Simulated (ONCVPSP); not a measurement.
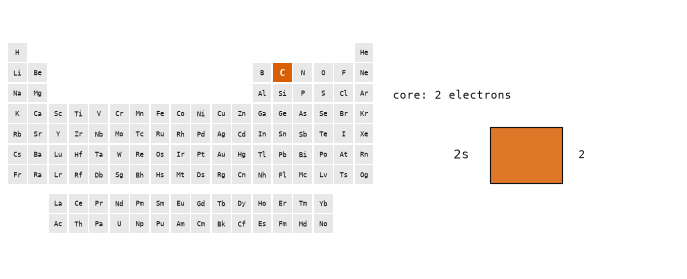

Figure 1. Left, the place of carbon in the periodic table; right, the valence shells of the reference configuration: a box for each of the 2l + 1 orbitals, shaded by the share of the shell that is filled, with the electron count at the right.

C: pseudopotential generation

- system: carbon (C, Z = 6), core [He], reference valence 2s2 (an ion of charge +2), valence charge 4.
- method: ONCV potential, LDA (Perdew-Wang 92), scalar-relativistic, made with ONCVPSP 4.0.1

**The input**
```
# ATOM AND REFERENCE CONFIGURATION
# atsym  z   nc   nv     iexc    psfile
  C 6.00    1    1  -001012      upf
#
#   n    l    f
    1    0    2.00
    2    0    2.00
#
# PSEUDOPOTENTIAL AND OPTIMIZATION
# lmax
    2
#
#   l,   rc,      ep,       ncon, nbas, qcut
    0    0.80    0.00    4    8    8.60
    1    0.75    0.39    3    6    8.90
    2    0.65    0.07    4    9   14.40
#
# LOCAL POTENTIAL
# lloc, lpopt,  rc(5),   dvloc0
    4    5    0.50    4.00
#
# VANDERBILT-KLEINMAN-BYLANDER PROJECTORs
# l, nproj, debl
    0    2    3.50
    1    2    3.90
    2    2    3.20
#
# MODEL CORE CHARGE
# icmod, fcfact, rcfact
    0    0.00    0.00
#
# LOG DERIVATIVE ANALYSIS
# epsh1, epsh2, depsh
   -3.00    5.00    0.02
#
# OUTPUT GRID
# rlmax, drl
    6.00    0.01
#
# TEST CONFIGURATIONS
# ncnf
    4
# nvcnf
#   n    l    f
    2
    2    0    2.00
    2    1    2.00
#
    2
    2    0    2.00
    2    1    1.00
#
    1
    2    0    1.00
#
    2
    2    0    0.00
    2    1    4.00
#
```

Launched with:
```bash
oncvpsp.x < C.dat > C.out
```

**Output (extracts)**
```
ONCVPSP  (Optimized Norm-Conservinng Vanderbilt PSeudopotential)
scalar-relativistic version 4.0.1

#   n    l    f        energy (Ha)
    1    0    2.00    -1.1244115E+01
    2    0    2.00    -1.4762097E+00

Reference configufation results
  iterations    23
  all-electron total energy (Ha)   -3.61454348D+01

Begin loop to  construct optimized pseudo wave functions
and semi-local pseudopoentials for all angular momenta

   Wellstate for l =  0  n =  4
     eigenvalue =   2.0238
     asymptotic potential =   2.5238
     half-point radius =  2.3736

Calculating optimized projector #   1

 for l=   0

    Fraction of norm inside rc  0.133710
    Optimizing pswf for qcut=   8.60 a_B^-1,  ecut=  36.98 Ha
    Residual kinetic energy error=  4.72D+00 Ha
 ERROR pspot:  first pseudo wave function has node,          program will stop
 ERROR pspot: try changing psp parameters for this l
```

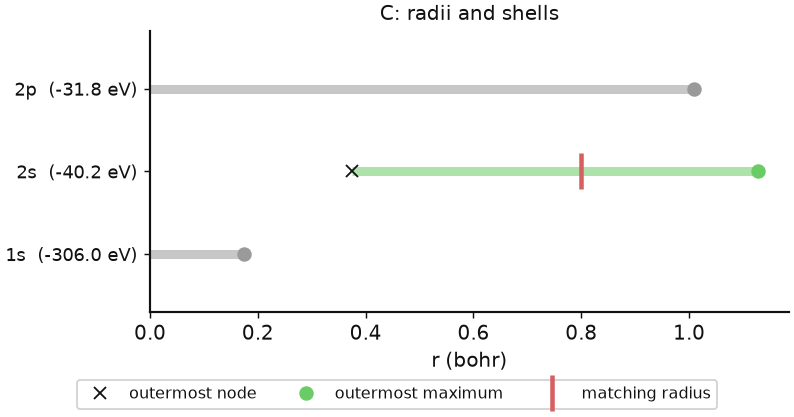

Figure 2. Outer shells of the all-electron reference atom: each bar runs from the outermost node (or the nucleus) to the outermost maximum of u(r); the tick is the radius chosen for the pseudo-wave. Shells without a tick have no pseudo-wave of their own. Levels, nodes and maxima are from ld1.x, scalar-relativistic.

- Radii against the shells: 2s: 0.80 bohr, between node and maximum.

**Outcome**

- outcome: ended with an error
- hardware: 1 CPU thread, shared host

**What went wrong**

The generator stopped with the message “ERROR pspot: first pseudo wave function has node, program will stop”. In words: the optimised pseudo-wave of the first projector has a node, so the radial equation cannot be inverted for a potential. It was at work on the s channel when it stopped.

The ONCVPSP run behind this lasted 0.31 s of wall time on one thread (processor not recorded).
